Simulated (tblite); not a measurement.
Run report: C5H10OSSi, geometry relaxation (part 1 of 4)

The run: geometry relaxation of C5H10OSSi. Method and program: GFN2-xTB geometry optimisation, gas phase (tblite 0.8.0).

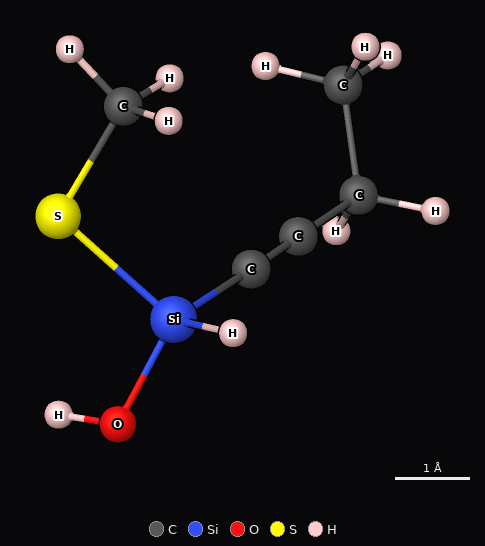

Fig. 1: The input geometry (ball-and-stick view, seen at a tilt).

## The input
```
{"job": {"kind": "relax", "xc": "GFN2-xTB", "basis": "xTB"}, "charge": 0, "multiplicity": 1}
C     -2.686600     1.097100    -0.702200
C     -2.111900     0.014500    -1.590900
C     -0.778400    -0.416500    -1.089300
C      0.289600    -0.752400    -0.699300
Si     1.957300    -1.294000    -0.040200
O      2.156500    -2.936400    -0.070400
S      2.066900    -0.734600     2.014700
C      1.940100     1.066600     1.971600
H     -2.043800     1.981000    -0.680400
H     -2.822800     0.751100     0.334600
H     -3.679900     1.402500    -1.079400
H     -2.791300    -0.851600    -1.599700
H     -2.026100     0.380000    -2.599200
H      3.069600    -0.636400    -0.780600
H      1.732600    -3.384900     0.675200
H      0.968400     1.372300     1.563100
H      2.744100     1.498400     1.375700
H      2.007000     1.449500     2.985100
```

The first line tells a small driver script what to run in tblite; the rest is the geometry in Å.

Run on 1 CPU thread, shared host.

Run as:
```bash
OMP_NUM_THREADS=1 python <driver script> task.json out
```

## Output
```
step      E/eV     max force
  0    -676.10506    3.377
  1    -675.99996    6.376
  2    -676.21283    0.575
  3    -676.22339    0.307
  4    -676.23416    0.501
  5    -676.24238    0.372
  6    -676.24737    0.276
  7    -676.24997    0.128
  8    -676.25127    0.113
  9    -676.25257    0.120
 10    -676.25397    0.125
 11    -676.25534    0.104
 12    -676.25659    0.096
 13    -676.25776    0.117
 14    -676.25874    0.115
 15    -676.25946    0.069
 16    -676.25993    0.047
 17    -676.26024    0.037
 18    -676.26050    0.047
 19    -676.26074    0.043
 20    -676.26096    0.033
 21    -676.26117    0.042
 22    -676.26140    0.056
 23    -676.26166    0.053
 24    -676.26195    0.039
 25    -676.26226    0.041
 26    -676.26258    0.043
 27    -676.26287    0.047
 28    -676.26315    0.037
 29    -676.26344    0.042
 30    -676.26374    0.037
 31    -676.26402    0.041
 32    -676.26424    0.036
 33    -676.26444    0.036
 34    -676.26463    0.034
 35    -676.26482    0.029
 36    -676.26496    0.031
 37    -676.26508    0.032
 38    -676.26521    0.032
 39    -676.26536    0.042
 40    -676.26551    0.039
 41    -676.26563    0.028
 42    -676.26571    0.024
 43    -676.26578    0.027
 44    -676.26585    0.026
 45    -676.26591    0.016
 46    -676.26597    0.017
 47    -676.26604    0.022
 48    -676.26613    0.029
 49    -676.26624    0.030
 50    -676.26636    0.030
 51    -676.26651    0.031
 52    -676.26673    0.049
 53    -676.26707    0.060
 54    -676.26747    0.052
 55    -676.26780    0.052
 56    -676.26803    0.048
 57    -676.26829    0.050
 58    -676.26862    0.054
 59    -676.26901    0.054
 60    -676.26938    0.057
 61    -676.26973    0.053
 62    -676.27007    0.048
 63    -676.27043    0.043
 64    -676.27074    0.044
 65    -676.27098    0.040
 66    -676.27125    0.039
 67    -676.27161    0.053
 68    -676.27198    0.049
 69    -676.27231    0.062
 70    -676.27261    0.048
 71    -676.27290    0.054
 72    -676.27318    0.047
 73    -676.27345    0.022
 74    -676.27352    0.023
 75    -676.27362    0.026
 76    -676.27377    0.029
 77    -676.27394    0.026
 78    -676.27405    0.026
 79    -676.27410    0.023
 80    -676.27415    0.021
 81    -676.27421    0.014
 82    -676.27426    0.010
 83    -676.27427    0.011
 84    -676.27428    0.010
 85    -676.27430    0.009
```

## Trajectory as extended XYZ (Å, eV, eV/Å), 45 of the 86 frames kept, from step=0 to step=85
```
18
Properties=species:S:1:pos:R:3:forces:R:3 step=0 energy=-676.10506
C    -2.6866    1.0971   -0.7022   -0.6600   0.4720   0.4460
C    -2.1119    0.0145   -1.5909    0.7890  -0.7570   0.8210
C    -0.7784   -0.4165   -1.0893   -3.0050   0.8980  -1.2510
C     0.2896   -0.7524   -0.6993    2.4300  -0.8260   0.8770
Si    1.9573   -1.2940   -0.0402    0.0700  -0.2420  -0.8720
O     2.1565   -2.9364   -0.0704   -0.4760   0.8250   0.5000
S     2.0669   -0.7346    2.0147    0.0410   0.0090   0.6090
C     1.9401    1.0666    1.9716   -0.3220   0.4920  -0.2730
H    -2.0438    1.9810   -0.6804   -0.0720  -0.1540  -0.0320
H    -2.8228    0.7511    0.3346    0.1200   0.0540  -0.3970
H    -3.6799    1.4025   -1.0794    0.4500  -0.1000   0.1550
H    -2.7913   -0.8516   -1.5997    0.2470   0.0870   0.0300
H    -2.0261    0.3800   -2.5992    0.2090   0.1240  -0.4850
H     3.0696   -0.6364   -0.7806   -0.4400  -0.4050   0.2540
H     1.7326   -3.3849    0.6752    0.3400   0.0380  -0.4700
H     0.9684    1.3723    1.5631    0.2730  -0.1960  -0.0060
H     2.7441    1.4984    1.3757   -0.0740  -0.1350   0.0150
H     2.0070    1.4495    2.9851    0.0810  -0.1820   0.0770
18
Properties=species:S:1:pos:R:3:forces:R:3 step=2 energy=-676.21283
C    -2.6982    1.1057   -0.6940    0.0860  -0.0290   0.0160
C    -2.1031    0.0037   -1.5786    0.0270   0.1820   0.0020
C    -0.7947   -0.4126   -1.0982    0.5160  -0.2180   0.1290
C     0.2985   -0.7565   -0.6966   -0.4850   0.1050  -0.2220
Si    1.9613   -1.2986   -0.0559   -0.1400   0.1970  -0.1860
O     2.1475   -2.9194   -0.0615   -0.1250   0.4210   0.0090
S     2.0677   -0.7339    2.0267   -0.0020   0.0820   0.1760
C     1.9345    1.0759    1.9672    0.0120   0.1070   0.0570
H    -2.0454    1.9780   -0.6810   -0.0440  -0.0430  -0.0030
H    -2.8206    0.7521    0.3274    0.0170  -0.0030   0.0020
H    -3.6719    1.4008   -1.0767   -0.0090   0.0260  -0.0060
H    -2.7865   -0.8504   -1.5990    0.1180  -0.0720   0.0570
H    -2.0220    0.3818   -2.6072    0.1360  -0.0920   0.1210
H     3.0607   -0.6451   -0.7754   -0.1810  -0.2750   0.0870
H     1.7392   -3.3849    0.6666    0.1060  -0.1440  -0.0640
H     0.9729    1.3685    1.5623   -0.0660  -0.0670  -0.1370
H     2.7427    1.4956    1.3757   -0.0090  -0.0640  -0.0520
H     2.0087    1.4456    2.9865    0.0450  -0.1140   0.0140
18
Properties=species:S:1:pos:R:3:forces:R:3 step=4 energy=-676.23416
C    -2.6963    1.1052   -0.6929   -0.0090  -0.0100  -0.0070
C    -2.0998    0.0081   -1.5761    0.0370  -0.0770   0.0380
C    -0.7907   -0.4162   -1.0998   -0.4440   0.1430  -0.1830
C     0.2933   -0.7572   -0.7008    0.3200  -0.1180   0.0780
Si    1.9526   -1.2881   -0.0630   -0.2030   0.1780   0.2150
O     2.1400   -2.9002   -0.0594   -0.0870   0.1010  -0.0100
S     2.0674   -0.7299    2.0345   -0.0250   0.0520  -0.0340
C     1.9337    1.0809    1.9684   -0.0340  -0.0160  -0.0240
H    -2.0471    1.9765   -0.6810    0.0180   0.0390   0.0120
H    -2.8195    0.7519    0.3273    0.0140  -0.0140   0.0350
H    -3.6709    1.4017   -1.0765    0.0250   0.0000   0.0070
H    -2.7793   -0.8527   -1.5959    0.1290   0.0010   0.0520
H    -2.0146    0.3780   -2.6029    0.1170  -0.0230   0.0150
H     3.0525   -0.6586   -0.7718    0.0140  -0.1250  -0.0510
H     1.7458   -3.3908    0.6612    0.1120  -0.0520  -0.0940
H     0.9708    1.3648    1.5559   -0.0070  -0.0410  -0.0670
H     2.7423    1.4925    1.3730    0.0020  -0.0260  -0.0390
H     2.0109    1.4405    2.9882    0.0200  -0.0120   0.0550
18
Properties=species:S:1:pos:R:3:forces:R:3 step=6 energy=-676.24737
C    -2.6950    1.1047   -0.6917   -0.0130   0.0190   0.0140
C    -2.0973    0.0089   -1.5733   -0.0440  -0.0450  -0.0340
C    -0.7949   -0.4165   -1.1048   -0.1060   0.0820   0.0020
C     0.2898   -0.7588   -0.7063    0.0160   0.0260   0.0020
Si    1.9361   -1.2700   -0.0553    0.0080   0.0070   0.2760
O     2.1285   -2.8779   -0.0586   -0.0200  -0.0460  -0.0760
S     2.0655   -0.7235    2.0398   -0.0350  -0.0040  -0.0310
C     1.9313    1.0845    1.9684   -0.0100  -0.0360  -0.0230
H    -2.0475    1.9773   -0.6803    0.0280   0.0340   0.0180
H    -2.8177    0.7510    0.3290    0.0110  -0.0050   0.0170
H    -3.6687    1.4024   -1.0759    0.0110  -0.0120   0.0070
H    -2.7664   -0.8556   -1.5903    0.0000  -0.0490   0.0210
H    -2.0015    0.3735   -2.5987    0.0410   0.0240  -0.0590
H     3.0464   -0.6778   -0.7719    0.0620  -0.0340  -0.0750
H     1.7584   -3.3990    0.6509    0.0660  -0.0210  -0.0410
H     0.9687    1.3594    1.5467    0.0260   0.0050   0.0090
H     2.7418    1.4882    1.3687   -0.0180   0.0030  -0.0010
H     2.0138    1.4356    2.9920   -0.0250   0.0540  -0.0260
18
Properties=species:S:1:pos:R:3:forces:R:3 step=8 energy=-676.25127
C    -2.6946    1.1052   -0.6909    0.0050   0.0080  -0.0020
C    -2.0990    0.0082   -1.5745   -0.0270   0.0190  -0.0290
C    -0.7983   -0.4135   -1.1048    0.0840   0.0140   0.0740
C     0.2878   -0.7572   -0.7082   -0.0370   0.0630   0.0190
Si    1.9317   -1.2638   -0.0414    0.0520  -0.0390  -0.0130
O     2.1238   -2.8726   -0.0623   -0.0070  -0.0110  -0.0660
S     2.0632   -0.7218    2.0415   -0.0200  -0.0160   0.1040
C     1.9304    1.0841    1.9676    0.0040  -0.0010  -0.0020
H    -2.0464    1.9789   -0.6791    0.0070  -0.0050   0.0120
H    -2.8165    0.7505    0.3303    0.0120   0.0020  -0.0080
H    -3.6678    1.4021   -1.0754   -0.0070   0.0020   0.0120
H    -2.7628   -0.8594   -1.5876   -0.0390  -0.0360  -0.0060
H    -1.9955    0.3731   -2.6001   -0.0120   0.0110  -0.0370
H     3.0465   -0.6864   -0.7750   -0.0240  -0.0490   0.0000
H     1.7659   -3.4030    0.6455    0.0460  -0.0350  -0.0180
H     0.9690    1.3581    1.5441    0.0050   0.0170   0.0100
H     2.7407    1.4869    1.3672   -0.0100   0.0050   0.0000
H     2.0133    1.4368    2.9914   -0.0320   0.0540  -0.0480
18
Properties=species:S:1:pos:R:3:forces:R:3 step=10 energy=-676.25397
C    -2.6944    1.1062   -0.6907    0.0060  -0.0210  -0.0250
C    -2.1016    0.0081   -1.5774    0.0520   0.0070   0.0220
C    -0.7988   -0.4084   -1.1005    0.0260   0.0030   0.0180
C     0.2880   -0.7519   -0.7058    0.0350   0.0450   0.0700
Si    1.9326   -1.2633   -0.0319   -0.0280  -0.0240  -0.1190
O     2.1203   -2.8725   -0.0701   -0.0050  -0.0010  -0.0280
S     2.0599   -0.7222    2.0504   -0.0080  -0.0090   0.0820
C     1.9300    1.0833    1.9666   -0.0060   0.0160   0.0080
H    -2.0449    1.9797   -0.6774   -0.0090  -0.0260  -0.0040
H    -2.8147    0.7503    0.3306    0.0120  -0.0010  -0.0200
H    -3.6679    1.4021   -1.0739   -0.0180   0.0210   0.0140
H    -2.7636   -0.8642   -1.5866    0.0080   0.0470  -0.0240
H    -1.9931    0.3738   -2.6042   -0.0420  -0.0250   0.0310
H     3.0455   -0.6952   -0.7776   -0.0320  -0.0360   0.0320
H     1.7750   -3.4079    0.6400    0.0400  -0.0410  -0.0200
H     0.9697    1.3589    1.5435   -0.0250   0.0060  -0.0170
H     2.7393    1.4867    1.3663    0.0110  -0.0110  -0.0140
H     2.0101    1.4428    2.9871   -0.0170   0.0510  -0.0050
18
Properties=species:S:1:pos:R:3:forces:R:3 step=12 energy=-676.25659
C    -2.6940    1.1060   -0.6920   -0.0080  -0.0150  -0.0110
C    -2.1010    0.0080   -1.5788    0.0540  -0.0020   0.0450
C    -0.7976   -0.4027   -1.0948   -0.0390  -0.0020  -0.0390
C     0.2895   -0.7425   -0.6988    0.0410   0.0330   0.0790
Si    1.9312   -1.2638   -0.0273   -0.0520  -0.0160  -0.0020
O     2.1154   -2.8722   -0.0804   -0.0010  -0.0210  -0.0030
S     2.0554   -0.7230    2.0645   -0.0050   0.0090  -0.0680
C     1.9287    1.0836    1.9659   -0.0210   0.0190   0.0060
H    -2.0438    1.9789   -0.6758   -0.0090  -0.0200  -0.0220
H    -2.8118    0.7499    0.3294    0.0040  -0.0110  -0.0150
H    -3.6689    1.4035   -1.0712   -0.0050   0.0160   0.0070
H    -2.7631   -0.8660   -1.5869    0.0460   0.0810  -0.0220
H    -1.9927    0.3728   -2.6067   -0.0340  -0.0350   0.0560
H     3.0427   -0.7078   -0.7785    0.0140   0.0080   0.0230
H     1.7885   -3.4163    0.6316    0.0290  -0.0390  -0.0180
H     0.9690    1.3598    1.5413   -0.0220  -0.0140  -0.0300
H     2.7383    1.4851    1.3642    0.0090  -0.0360  -0.0110
H     2.0055    1.4531    2.9824   -0.0010   0.0420   0.0250
18
Properties=species:S:1:pos:R:3:forces:R:3 step=14 energy=-676.25874
C    -2.6941    1.1052   -0.6934   -0.0110   0.0190   0.0260
C    -2.0975    0.0087   -1.5772   -0.0170   0.0170   0.0120
C    -0.7960   -0.3991   -1.0915   -0.0030  -0.0100  -0.0250
C     0.2907   -0.7315   -0.6882   -0.0230   0.0280   0.0400
Si    1.9273   -1.2655   -0.0240    0.0170  -0.0160   0.0740
O     2.1112   -2.8732   -0.0891    0.0010  -0.0190   0.0020
S     2.0514   -0.7228    2.0717   -0.0030   0.0270  -0.1120
C     1.9262    1.0855    1.9658   -0.0200   0.0120  -0.0040
H    -2.0436    1.9769   -0.6761    0.0030   0.0120  -0.0230
H    -2.8092    0.7487    0.3275   -0.0090  -0.0170   0.0110
H    -3.6700    1.4056   -1.0687    0.0110  -0.0070  -0.0080
H    -2.7598   -0.8626   -1.5886    0.0190   0.0070   0.0050
H    -1.9946    0.3697   -2.6050    0.0070   0.0030   0.0040
H     3.0409   -0.7180   -0.7772    0.0260   0.0300   0.0210
H     1.8020   -3.4263    0.6233    0.0140  -0.0390  -0.0040
H     0.9669    1.3595    1.5373   -0.0010  -0.0180  -0.0220
H     2.7379    1.4811    1.3618   -0.0110  -0.0370   0.0040
H     2.0015    1.4644    2.9799    0.0000   0.0100   0.0010
18
Properties=species:S:1:pos:R:3:forces:R:3 step=15 energy=-676.25946
C    -2.6943    1.1052   -0.6934   -0.0040   0.0240   0.0310
C    -2.0964    0.0095   -1.5761   -0.0330   0.0190  -0.0070
C    -0.7954   -0.3984   -1.0912    0.0210  -0.0090  -0.0050
C     0.2908   -0.7269   -0.6832   -0.0370   0.0190   0.0230
Si    1.9263   -1.2667   -0.0218    0.0350  -0.0100   0.0410
O     2.1099   -2.8742   -0.0918   -0.0020  -0.0150   0.0100
S     2.0500   -0.7221    2.0712    0.0010   0.0240  -0.0650
C     1.9249    1.0865    1.9657   -0.0140   0.0060  -0.0110
H    -2.0436    1.9764   -0.6769    0.0060   0.0250  -0.0150
H    -2.8086    0.7479    0.3271   -0.0120  -0.0120   0.0210
H    -3.6702    1.4063   -1.0680    0.0100  -0.0130  -0.0120
H    -2.7582   -0.8608   -1.5892   -0.0030  -0.0290   0.0170
H    -1.9954    0.3685   -2.6040    0.0210   0.0230  -0.0190
H     3.0409   -0.7204   -0.7760    0.0150   0.0270   0.0270
H     1.8068   -3.4307    0.6206    0.0110  -0.0340  -0.0050
H     0.9660    1.3589    1.5354    0.0010  -0.0110  -0.0190
H     2.7376    1.4787    1.3611   -0.0130  -0.0250   0.0040
H     2.0002    1.4686    2.9792   -0.0030  -0.0080  -0.0140
18
Properties=species:S:1:pos:R:3:forces:R:3 step=17 energy=-676.26024
C    -2.6946    1.1063   -0.6921    0.0090   0.0050   0.0080
C    -2.0966    0.0109   -1.5754   -0.0080   0.0010  -0.0140
C    -0.7948   -0.3977   -1.0914    0.0120   0.0040   0.0080
C     0.2902   -0.7221   -0.6768   -0.0130  -0.0050   0.0120
Si    1.9267   -1.2683   -0.0189    0.0080   0.0000  -0.0360
O     2.1088   -2.8761   -0.0939   -0.0020  -0.0020   0.0140
S     2.0489   -0.7203    2.0682    0.0080   0.0010   0.0310
C     1.9229    1.0876    1.9650   -0.0060  -0.0040  -0.0180
H    -2.0433    1.9772   -0.6784   -0.0010   0.0220   0.0030
H    -2.8087    0.7466    0.3277   -0.0090   0.0060   0.0160
H    -3.6700    1.4064   -1.0679    0.0020  -0.0080  -0.0060
H    -2.7569   -0.8604   -1.5890   -0.0100  -0.0290   0.0200
H    -1.9952    0.3687   -2.6039    0.0180   0.0290  -0.0130
H     3.0416   -0.7211   -0.7733    0.0050   0.0190   0.0290
H     1.8117   -3.4367    0.6178    0.0090  -0.0250  -0.0040
H     0.9649    1.3581    1.5324   -0.0090   0.0040  -0.0190
H     2.7368    1.4754    1.3604   -0.0020   0.0030  -0.0090
H     1.9987    1.4721    2.9777   -0.0100  -0.0220  -0.0210
18
Properties=species:S:1:pos:R:3:forces:R:3 step=19 energy=-676.26074
C    -2.6942    1.1073   -0.6907    0.0060  -0.0130  -0.0160
C    -2.0971    0.0116   -1.5758    0.0220  -0.0100   0.0050
C    -0.7944   -0.3966   -1.0911   -0.0140   0.0120   0.0030
C     0.2892   -0.7194   -0.6717    0.0090  -0.0190   0.0030
Si    1.9272   -1.2693   -0.0184   -0.0240   0.0020  -0.0180
O     2.1078   -2.8771   -0.0946    0.0020  -0.0050   0.0090
S     2.0486   -0.7192    2.0683    0.0070  -0.0200   0.0370
C     1.9211    1.0880    1.9631   -0.0020  -0.0110  -0.0210
H    -2.0433    1.9792   -0.6790   -0.0140  -0.0010   0.0140
H    -2.8093    0.7463    0.3292    0.0020   0.0220  -0.0070
H    -3.6697    1.4057   -1.0682    0.0010  -0.0010   0.0040
H    -2.7564   -0.8621   -1.5873    0.0090   0.0150   0.0060
H    -1.9937    0.3708   -2.6047   -0.0010   0.0090   0.0190
H     3.0427   -0.7204   -0.7696    0.0110   0.0190   0.0180
H     1.8160   -3.4427    0.6156    0.0070  -0.0070  -0.0060
H     0.9637    1.3577    1.5290   -0.0100   0.0060  -0.0180
H     2.7360    1.4735    1.3591    0.0030   0.0170  -0.0190
H     1.9969    1.4729    2.9753   -0.0140  -0.0140  -0.0130
18
Properties=species:S:1:pos:R:3:forces:R:3 step=21 energy=-676.26117
C    -2.6935    1.1076   -0.6905   -0.0070  -0.0030  -0.0100
C    -2.0963    0.0119   -1.5759    0.0140   0.0050   0.0190
C    -0.7940   -0.3949   -1.0902   -0.0050   0.0030   0.0070
C     0.2880   -0.7177   -0.6668    0.0080  -0.0220  -0.0120
Si    1.9264   -1.2702   -0.0185   -0.0060  -0.0020   0.0420
O     2.1068   -2.8780   -0.0952    0.0060  -0.0060  -0.0050
S     2.0486   -0.7195    2.0710   -0.0020  -0.0160  -0.0100
C     1.9191    1.0876    1.9597    0.0010  -0.0120  -0.0150
H    -2.0442    1.9810   -0.6786   -0.0130  -0.0130   0.0110
H    -2.8095    0.7476    0.3301    0.0090   0.0190  -0.0160
H    -3.6692    1.4050   -1.0681   -0.0020   0.0000   0.0030
H    -2.7551   -0.8627   -1.5852    0.0170   0.0300  -0.0080
H    -1.9922    0.3734   -2.6041   -0.0090  -0.0080   0.0250
H     3.0443   -0.7188   -0.7648    0.0020   0.0130   0.0140
H     1.8209   -3.4493    0.6129    0.0050   0.0110  -0.0050
H     0.9618    1.3576    1.5243    0.0050  -0.0070  -0.0130
H     2.7354    1.4727    1.3565   -0.0070   0.0110  -0.0140
H     1.9940    1.4729    2.9717   -0.0160  -0.0030  -0.0120
18
Properties=species:S:1:pos:R:3:forces:R:3 step=23 energy=-676.26166
C    -2.6933    1.1077   -0.6908   -0.0160   0.0210   0.0140
C    -2.0944    0.0129   -1.5745   -0.0070   0.0220   0.0150
C    -0.7932   -0.3931   -1.0885    0.0250  -0.0090   0.0190
C     0.2873   -0.7180   -0.6627    0.0070  -0.0210  -0.0210
Si    1.9254   -1.2717   -0.0163    0.0270  -0.0070   0.0450
O     2.1067   -2.8794   -0.0960    0.0080  -0.0020  -0.0140
S     2.0487   -0.7211    2.0731   -0.0090   0.0080  -0.0270
C     1.9172    1.0862    1.9548    0.0020  -0.0060  -0.0030
H    -2.0463    1.9821   -0.6774    0.0040   0.0030  -0.0010
H    -2.8094    0.7506    0.3300    0.0040  -0.0020   0.0060
H    -3.6691    1.4042   -1.0680   -0.0130   0.0000  -0.0080
H    -2.7528   -0.8611   -1.5837    0.0030   0.0070  -0.0130
H    -1.9913    0.3757   -2.6016   -0.0010  -0.0100  -0.0010
H     3.0460   -0.7154   -0.7579   -0.0220  -0.0020   0.0210
H     1.8260   -3.4555    0.6102    0.0030   0.0220  -0.0030
H     0.9602    1.3570    1.5182    0.0150  -0.0250  -0.0110
H     2.7341    1.4729    1.3526   -0.0160  -0.0060  -0.0050
H     1.9896    1.4723    2.9668   -0.0120   0.0060  -0.0130
```

The GFN2-xTB geometry optimisation behind this (18 atoms in its input) took 2.1 s of wall time on one thread of Intel Xeon at 2.5 GHz, with a peak memory of 0.18 GiB. The machine was shared with other jobs.
